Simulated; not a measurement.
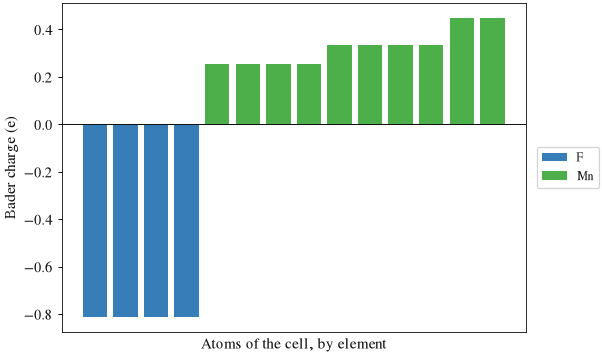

Bader charges of the atoms (positive: electrons lost). System: Mn5F2, space group C2/c (No. 15), 14 atoms in the cell. Level of theory: DFT with r2SCAN, PAW plane waves, no spin polarisation, 5×5×4 k mesh, 500 eV cutoff, Gaussian smearing of 0.01 eV.

The Bader charges are Mn from +0.25 to +0.45 e and F −0.81 e. Electrons move from Mn to F, 3.3 e a cell.

The structure was built from a prototype or by substitution, so it need not be a known phase. The atoms aren't at rest in this cell (largest force 1.1 eV/Å), so the relaxed material can differ. The cell is at −11 GPa in this functional.

The run behind this (14 atoms in its input) took 5.3 min of wall time on one thread (processor not recorded). The program was a development build.
